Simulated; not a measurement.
**Single-point calculation, with input and output: TaW$_{4}$**

System: TaW$_{4}$ (R-3m, 5 atoms in the cell).
Method: DFT PBE, scalar-relativistic, plane waves, PAW, no spin polarisation.

The structure was made by a generator, so it may or may not be a known phase. Figures and captions count atoms from 1; the log counts them from 0 in places.

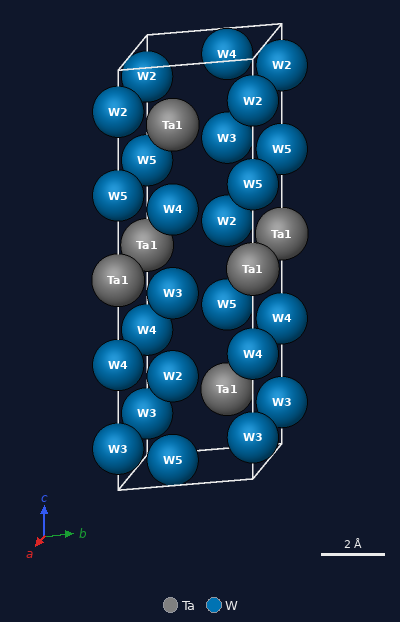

The structure (spheres-only view of the cell 3 times as large as that of the calculation, set on its symmetry axes, seen slightly off an axis; atoms are numbered from 1 in the order of the input). An atom can appear more than once, as a periodic image.

Key numbers:

```tsv
quantity	value
outcome	converged
space group (tolerance 0.01 Å)	R-3m (166)
electrons treated	69
free energy	−51471.9072 eV
Fermi energy	21.239 eV
gap on the k-point mesh	none (metallic)
pressure	0.17 GPa
largest force (length of the vector)	0.027 eV/Å
hardware	1 thread of Intel Xeon (Granite Rapids), 192 GiB of memory available, shared host
wall time	3 s
peak memory	0.44 GiB
```

Notes:

Spin–orbit coupling is left out, which matters for Ta and W.

The input:
```yaml
crystal:
  lattice:
    - [2.2664609, 1.3085418, 4.6267437]
    - [-2.2664609, 1.3085418, 4.6267437]
    - [0.0, -2.6170836, 4.6267437]
  atoms:
    - { symbol: Ta, position: [0.5, 0.5, 0.5] }
    - { symbol: W, position: [0.901121, 0.901121, 0.901121] }
    - { symbol: W, position: [0.098879, 0.098879, 0.098879] }
    - { symbol: W, position: [0.298277, 0.298277, 0.298277] }
    - { symbol: W, position: [0.701723, 0.701723, 0.701723] }
basis:
  ecutwfc: 420
kpoints:
  mp_grid: { grid: [6, 6, 6] }
hamiltonian:
  xc: pbe
scf:
  occupations: { method: gaussian, width: 0.1 }
  lower_state_search: "off"
output:
  forces: true
  stress: true
  eigenvalues: true
```

Command:
```bash
dft run input.yaml --threads 1 --pin off --max-ram 3072MiB --backend cpu --events-out ev --progress --plain --runs-dir out
```

The program's output:
```
Engine: dft, x86_64-unknown-linux-gnu
Pseudopotentials: kind: paw
Pseudopotential: Ta, paw, valence charge 13, recommended cutoff 420 eV (normal), Ta.paw
Pseudopotential: W, paw, valence charge 14, recommended cutoff 420 eV (normal), W.paw
Functional definition: PBE
  parameter kappa = 0.804
  parameter beta = 0.06672455060314922
  exchange = pbe_x(kappa = kappa, mu = beta*pi^2/3)
  correlation = pbe_c(beta = beta)
Crystal: 5 atoms, lattice volume = 82.331 Å³
Basis set: ecut = 420 eV, 1605 PW (Γ), exchange–correlation on 72×72×72 points (8 copies of the dense FFT grid, shifted against one another)
Bands: 42, of which v1, the nominal top of the filled ones, is band 35 counted from 1 (34 counted from 0)
Symmetry: 12 space group operations
Space group: R-3m (ITA 166), of the structure as read, at distance tolerance 4.4e-5 Å
k-points: 32 of 216
Non-local potential: Ta, projectors of the file, l = 0: 3, l = 1: 2, l = 2: 2, l = 3: 1
Non-local potential: W, projectors of the file, l = 0: 3, l = 1: 2, l = 2: 2, l = 3: 1
PAW form: soft (Blöchl's): semilocal exchange-correlation on the pseudo side does not see the compensation charge
PAW one-centre angular grid: Ta, 590 points (default); XC on 64 Gauss nodes
PAW one-centre angular grid: W, 590 points (default); XC on 64 Gauss nodes
Initial density: superposition of atomic densities (neutral atoms: chi_scale 0, normalization atom), corrected by the library's trained network
Initial wavefunctions: pseudopotential atomic-orbital guess
Functional: x = pbe(κ = 0.804, μ = 0.2195149727645171), c = pbe(β = 0.06672455060314922)
SCF iter   1: F=—  HF=-51471.908213 eV  |F-HF|=—  |Δ(HF+E_count)|=         —  Δρ=2.37e-3  dr2=6.04e-3  ethr=1.77e-3  ⟨swp⟩=4.5  Hψ=4988  notcnv=0
preconditioner: auto → Kerker (q_TF=auto, 2.649 Å⁻¹)  [metal: Δε(μ)=0.050 eV  Ē_g=5.013 eV  σ=0.100 eV  W_gap=0.27  n_scr=20 (ndim 8)  ℏωp=22.0 eV  f_vac=0.000  D(μ)=2.09/eV (n_scr^D=14)]
SCF iter   2: F=—  HF=-51471.907357 eV  |F-HF|=—  |Δ(HF+E_count)|=   8.57e-4  Δρ=1.36e-3  dr2=1.84e-3  ethr=8.76e-6  ⟨swp⟩=1.7  Hψ=1691  notcnv=0  defer=1
SCF iter   3: F=—  HF=-51471.907185 eV  |F-HF|=—  |Δ(HF+E_count)|=   1.71e-4  Δρ=1.59e-4  dr2=1.94e-5  ethr=2.67e-6  ⟨swp⟩=2.0  Hψ=1718  notcnv=0  defer=1
SCF iter   4: F=—  HF=-51471.907186 eV  |F-HF|=—  |Δ(HF+E_count)|=   7.00e-7  Δρ=2.97e-5  dr2=1.23e-6  ethr=2.82e-8  ⟨swp⟩=2.2  Hψ=1854  notcnv=0  defer=1
iter 5 did not close the SCF: its close was put off for the readings that it lacked (scf_convergence_deferred on its scf_iter line)
SCF iter   5: F=-51471.907186 eV  HF=-51471.907186 eV  |F-HF|=2.66e-8  |Δ(HF+E_count)|=   2.16e-7  Δρ=7.71e-6  dr2=5.26e-8  ethr=1.78e-9  ⟨swp⟩=2.0  Hψ=1740  notcnv=0  defer=1
SCF iter   6: F=-51471.907186 eV  HF=-51471.907186 eV  |F-HF|=4.95e-10  |Δ(HF+E_count)|=   8.37e-9  Δρ=1.46e-6  dr2=1.40e-9  ethr=7.63e-11  ⟨swp⟩=6.1  Hψ=4945  notcnv=0
SCF 1 converged in 6 iterations: F = -51471.907186 eV  dr2 = 1.40e-9
  greatest PAW one-centre occupation: 1.000 electrons in one spin orbital (limit 2), on the W atom at site 4 (counted from 0), in its partial waves of l = 0
SCF converged after 6 iterations
Free energy (F): -51471.907186 eV
Harris-Foulkes:  -51471.907186 eV  (|F-HF|=4.95e-10)
Internal energy: -51471.896887 eV  (E = F + TS)
E sigma→0 (E₀):  -51471.902036 eV
Entropy (-TS):   -0.010299 eV (-2.060 meV/atom)
Fermi energy:    21.239173 eV
--- Per-component energies (eV) ---
  E_band       = -455.188313
  E_kinetic    = 2163.639346
  E_local      = -3003.483362  (includes V_loc(G=0)·N_el)
  E_nonlocal   = 16.574984
  E_hartree    = 1069.787609
  E_xc         = -1285.785802
  E_vxc        = -1158.649014  (∫ρ·V_xc dr)
  E_paw        = -42646.484977  (= ΣΔE_a)
  E_vpaw       = -612.845104  (= ΣTr[D̂ρ^β])
  E_aug_tail   = -0.000092  (compensation charges beyond the density's cutoff)
  E_ewald      = -7786.144592
  E_smearing   = -0.010299  (= −TS)
  E_closure    = 0.000000  (closes the sum)
  Σ components = -51471.907186   (vs F -51471.907186, Δ=0.00e0)
--- Forces (eV/Å), atoms counted from 1 ---
  atom   1  Ta     0.00000000     0.00000000     0.00000000
  atom   2  W      0.00000000     0.00000000     0.01150989
  atom   3  W      0.00000000    -0.00000000    -0.01150989
  atom   4  W     -0.00000000     0.00000000    -0.02694245
  atom   5  W      0.00000000     0.00000000     0.02694245
  max |Σ_I F_I| component: 2.31e-18 eV/Å
--- Stress (GPa, compression-positive) ---
        0.129613      -0.000000       0.000000
        0.000000       0.129613       0.000000
        0.000000       0.000000       0.255291
  P = ⅓ Tr σ = 0.1715 GPa (1.715 kbar)
--- Band table (eV; the first three rows and the last of 32) ---
  k-point 0: bands = ["-52.5069", "-52.4194", "-52.3321", "-52.3103", "-46.0322", "-17.0430", "-17.0261", "-17.0261", "-16.8381", "-16.8141", "-16.8141", "-16.5461", "-16.5063", "-16.5063", "-16.3011", "-16.3011", "-16.2416", "-12.5891", "-12.5891", "-12.5829", "12.2697", "17.6610", "17.6610", "17.8472", "17.8472", "18.4964", "18.4964", "18.5226", "18.5226", "18.6505", "18.8419", "19.6496", "19.8241", "20.6579", "20.6579", "20.8068", "23.8982", "23.8982", "24.4858", "24.4858", "24.6986", "24.6986"]
  k-point 1: bands = ["-52.4994", "-52.4225", "-52.3345", "-52.3124", "-46.0325", "-17.0960", "-17.0601", "-17.0084", "-16.8688", "-16.8003", "-16.7254", "-16.5495", "-16.5037", "-16.4757", "-16.3413", "-16.2844", "-16.2498", "-12.5951", "-12.5854", "-12.5802", "12.7331", "17.1436", "17.2587", "17.7017", "17.8226", "17.8665", "18.0495", "18.3469", "18.8487", "19.4975", "19.7836", "20.0088", "20.4141", "20.5756", "20.9725", "21.0383", "22.8011", "23.3290", "23.3860", "24.0180", "24.4052", "24.4527"]
  k-point 2: bands = ["-52.4799", "-52.4329", "-52.3397", "-52.3164", "-46.0329", "-17.1725", "-17.1049", "-16.9321", "-16.8812", "-16.8184", "-16.6560", "-16.5550", "-16.4762", "-16.4542", "-16.3708", "-16.2730", "-16.2696", "-12.6066", "-12.5778", "-12.5731", "13.9854", "16.0853", "16.9794", "17.1589", "17.5559", "18.2959", "18.4559", "18.6146", "19.1412", "19.1485", "19.9899", "20.1934", "20.2849", "20.5382", "21.5404", "22.0496", "22.2889", "22.3532", "22.3682", "23.9940", "24.3933", "24.4127"]
  k-point 31: bands = ["-52.4917", "-52.4354", "-52.3365", "-52.3052", "-46.0325", "-16.9795", "-16.9795", "-16.9216", "-16.8920", "-16.8920", "-16.7714", "-16.6008", "-16.5049", "-16.5049", "-16.3686", "-16.2712", "-16.2712", "-12.6092", "-12.5850", "-12.5850", "14.6132", "14.7724", "16.1399", "16.1399", "17.6724", "17.8048", "19.1474", "19.1474", "19.2021", "19.2021", "19.3028", "19.3028", "19.6659", "19.6659", "23.5615", "23.5739", "23.5739", "24.0400", "24.0400", "24.0762", "24.4961", "24.4961"]
```

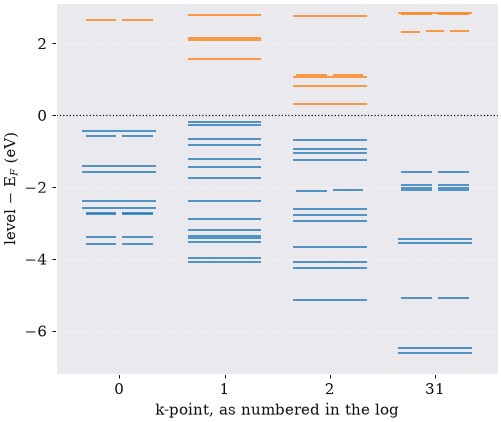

Kohn–Sham levels near the Fermi level (dotted) at the few k-points that the log prints; levels within 0.02 eV of each other stand side by side. The system is metallic on the full mesh.
